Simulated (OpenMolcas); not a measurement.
## Run report: SiH3 (charge +1), single-point calculation (part 1 of 2)

SiH3, charge +1, SMILES [SiH3+], computed with MC-PDFT (ftPBE)/ANO-R1, sfX2C (OpenMolcas 26.06).

The geometry comes from this level: PBE0-D4/def2-TZVP.

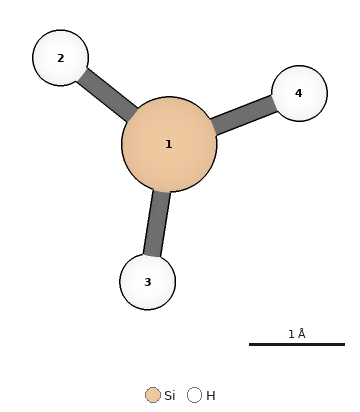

Figure 1. The structure as given in the input (ball-and-stick view, seen on its broad side; atoms are numbered from 1 in the order of the input). Bond lengths as drawn: H–Si 1.47 Å.

## Results in brief

| quantity | value |
| --- | --- |
| outcome | converged |
| total energy | −291.455928 hartree |
| basis functions | 33 |
| hardware | 1 thread of Intel Xeon @ 2.90GHz (Ice Lake), 64 GiB of memory available, shared host |
| wall time | 3 s |
| peak memory | 0.38 GiB |

## The input
```
>>> EXPORT MOLCAS_PRINT=2
&GATEWAY
BasisSet
Si.ANO-R1....
Si1 0.000000 0.000000 0.000000 angstrom
End of Basis
BasisSet
H.ANO-R1....
H2 0.686900 0.675400 1.113000 angstrom
H3 -0.118400 -1.467200 -0.009900 angstrom
H4 -0.568500 0.791700 -1.103100 angstrom
End of Basis
Finite
RX2C
&SEWARD
&RASSCF
FileOrb
$CurrDir/step2.RasOrb
Spin
1
Nactel
6 0 0
Inactive
5
Ras2
7
OrbListing
NoCore
OrbAppear
Compact
&MCPDFT
KSDFT
FT:PBE
```

Run as:
```bash
export MOLCAS_MEM=1860
pymolcas step10.input > step10.log
```

## Output
```
--- Start Module: gateway ---

                                              &GATEWAY

                       available to each process: 1.9 GB of memory, 1 thread

++    Symmetry information:
      ---------------------

                    Character Table for C1

                             E
                    a        1  x, y, xy, Rz, z, xz, Ry, yz, Rx, I
--

++    Basis set information:
      ----------------------

      Basis set label: SI.ANO-R...4S3P1D.

      Electronic valence basis set:
      ------------------
      Associated Effective Charge  14.000000 au
      Associated Actual Charge     14.000000 au
      Nuclear Model: Finite nucleus - Gaussian distribution
        Gaussian exponent, Xi/bohr**(-2):  4.34677E+08

      Shell  nPrim  nBasis  Cartesian Spherical Contaminant
         s      16       4        X
         p      11       3        X
         d       7       1                 X

      Basis set label: H.ANO-R...2S1P.

      Electronic valence basis set:
      ------------------
      Associated Effective Charge   1.000000 au
      Associated Actual Charge      1.000000 au
      Nuclear Model: Finite nucleus - Gaussian distribution
        Gaussian exponent, Xi/bohr**(-2):  2.12482E+09

      Shell  nPrim  nBasis  Cartesian Spherical Contaminant
         s       7       2        X
         p       4       1        X
--

++    Molecular structure info:
      -------------------------

                    ************************************************
                    **** Cartesian Coordinates / bohr, angstrom ****
                    ************************************************

     Center  Label                x              y              z                     x              y              z
        1      SI1              0.000000       0.000000       0.000000              0.000000       0.000000       0.000000
        2      H2               1.298053       1.276321       2.103265              0.686900       0.675400       1.113000
        3      H3              -0.223744      -2.772606      -0.018708             -0.118400      -1.467200      -0.009900
        4      H4              -1.074309       1.496096      -2.084557             -0.568500       0.791700      -1.103100

                    ***************************************
                    *    InterNuclear Distances / bohr    *
                    ***************************************

               1 SI1           2 H2            3 H3            4 H4
    1 SI1      0.000000
    2 H2       2.781665        0.000000
    3 H3       2.781682        4.817930        0.000000
    4 H4       2.781694        4.818118        4.817988        0.000000

                    *******************************************
                    *    InterNuclear Distances / angstrom    *
                    *******************************************

               1 SI1           2 H2            3 H3            4 H4
    1 SI1      0.000000
    2 H2       1.471994        0.000000
    3 H3       1.472003        2.549539        0.000000
    4 H4       1.472009        2.549638        2.549570        0.000000

                    **************************************
                    *    Valence Bond Angles / degree    *
                    **************************************
                          Atom centers                 Phi
                      2 H2       1 SI1      3 H3       120.00
                      2 H2       1 SI1      4 H4       120.00
                      3 H3       1 SI1      4 H4       120.00
--

            Nuclear Potential Energy             15.72145008 au

--- Stop Module: gateway /rc=_RC_ALL_IS_WELL_ ---

--- Start Module: seward ---

                                              &SEWARD

                       available to each process: 1.9 GB of memory, 1 thread

               SEWARD will generate:
                  Multipole Moment integrals up to order  2
                  Kinetic Energy integrals
                  Nuclear Attraction integrals (finite nuclei - Gaussian type)
                  One-Electron Hamiltonian integrals
                  Velocity integrals
                  Relativistic X2C integrals
                  Orbital angular momentum around (  0.0000  -0.0000   0.0000 )
                  Velocity quadrupole around (  0.0000  -0.0000   0.0000 )
                  Atomic mean-field integrals
                  Two-Electron Repulsion integrals

                   Integrals are discarded if absolute value <: 1.00E-14
                   Integral cutoff threshold is set to       <: 1.00E-16

            Nuclear Potential Energy             15.72145008 au

      Basis set specifications :
      Symmetry species         a
      Basis functions           33

--- Stop Module: seward /rc=_RC_ALL_IS_WELL_ ---
--- Module seward spent 1 second ---

--- Start Module: rasscf ---

                                              &RASSCF

                       available to each process: 1.9 GB of memory, 1 thread

      Header of the ONEINT file:
      --------------------------

      OrdInt status: non-squared

      Cartesian coordinates in angstrom:
      -----------------------------------------------------
      No.  Label        X            Y            Z
      -----------------------------------------------------
       1   SI1        0.00000000   0.00000000   0.00000000
       2   H2         0.68690000   0.67540000   1.11300000
       3   H3        -0.11840000  -1.46720000  -0.00990000
       4   H4        -0.56850000   0.79170000  -1.10310000
      -----------------------------------------------------
      Nuclear repulsion energy =   15.72145008

++    Wave function specifications:
      -----------------------------

      Number of closed shell electrons          10
      Number of electrons in active shells       6
      Max number of holes in RAS1 space          0
      Max nr of electrons in RAS3 space          0
      Number of inactive orbitals                5
      Number of active orbitals                  7
      Number of secondary orbitals              21
      Spin quantum number                      0.0
      State symmetry                             1
--

++    Orbital specifications:
      -----------------------

      Symmetry species                           1
                                                 a
      Frozen orbitals                            0
      Inactive orbitals                          5
      Active orbitals                            7
      RAS1 orbitals                              0
      RAS2 orbitals                              7
      RAS3 orbitals                              0
      Secondary orbitals                        21
      Deleted orbitals                           0
      Number of basis functions                 33
--

++    CI expansion specifications:
      ----------------------------

      Number of CSFs                           490
      Number of spin combinations              630
      Number of determinants                  1225
      Number of root(s) required                 1
      Root chosen for geometry opt.              1
      CI root used                               1

      highest root included in the CI            1
      max. size of the explicit Hamiltonian    200
--

++    Optimization specifications:
      ----------------------------

      RASSCF algorithm: Conventional
      Maximum number of macro iterations       200
      Maximum number of SX iterations          100
      Threshold for RASSCF energy            1.000E-08
      Threshold for max MO rotation          1.000E-01
      Threshold for max BLB element          1.000E-04
      Level shift parameter                  5.000E-01
      Make Quasi-Newton update
--

      The MO-coefficients are taken from the file:
      step2.RasOrb
      Title: RASSCF average (pseudo-natural) orbitals

      Total molecular charge    1.00

      ************************************************************************************************************************
      *                                            Wave function control section                                             *
      ************************************************************************************************************************

                                         RASSCF iterations: Energy and convergence statistics
                                         ----------------------------------------------------

          iter iter root      energy       change     param      element    value   shift minimum  type update hh:mm:ss
 Nr of preliminary CI iterations:   3
        1   1    3    1  -291.01171366    0.00E+00  -4.34E-05    7  20 1  1.83E-05   0.00   0.00    SX    NO    0:00:00
        2   1    3    1  -291.01171366   -1.18E-09  -2.27E-05    7  20 1  4.10E-06   0.00   0.00    SX    NO    0:00:00
        3   1    2    1  -291.01171366   -1.02E-10  -1.08E-05    7  20 1  1.16E-06   0.00   0.00    SX    NO    0:00:00
        4   4    3    1  -291.01171380   -1.43E-07*  5.45E-05    7  30 1  1.07E-05   0.00   0.00    SX    NO    0:00:00
        5   1    3    1  -291.01171380   -6.97E-10  -2.57E-05    8  33 1 -1.54E-06   0.00   1.29    QN   YES    0:00:00
      Convergence after  5 iterations
        6   1    3    1  -291.01171380   -6.76E-11  -2.57E-05    8  19 1  8.97E-07   0.00   1.29    QN   YES    0:00:00

      ************************************************************************************************************************
                                                      Wave function printout:
                       occupation of active orbitals, and spin coupling of open shells (u,d: Spin up or down)
      ************************************************************************************************************************

      Note: transformation to natural orbitals
      has been made, which may change the order of the CSFs.

      printout of CI-coefficients larger than  0.05 for root  1
      energy=    -291.011714
      conf/sym  1111111     Coeff  Weight
             1  2220000   0.98201 0.96434
            16  2200200  -0.06105 0.00373
            38  u2d0ud0   0.07728 0.00597
            44  2022000  -0.06345 0.00403
            46  2020200  -0.05247 0.00275
            51  2020u0d  -0.05912 0.00349
            53  2020002  -0.05379 0.00289

      Natural orbitals and occupation numbers for root  1
      sym 1:   1.984578   1.968059   1.975246   0.010446   0.030796   0.015726   0.015149

      ************************************************************************************************************************
      *                                                    Final results                                                     *
      ************************************************************************************************************************

++    Final optimization conditions:
      ------------------------------

      Average CI energy                            -291.01171380
      RASSCF energy for state  1                   -291.01171380
      Super-CI energy                                -0.00000000
      RASSCF energy change                            0.00000000
      Max change in MO coefficients              -1.913E-05
      Max non-diagonal density matrix element    -2.574E-05
      Maximum BLB matrix element                  8.974E-07
      (orbital pair   8,  19 in symmetry   1)
      Norm of electronic gradient            2.220E-06
--

      Final state energy(ies):
      ------------------------

::    RASSCF root number  1 Total energy:   -291.01171380

++    Molecular orbitals:
      -------------------

      Pseudonatural active orbitals and approximate occupation numbers

      MOLECULAR ORBITALS FOR SYMMETRY SPECIES 1: a
```
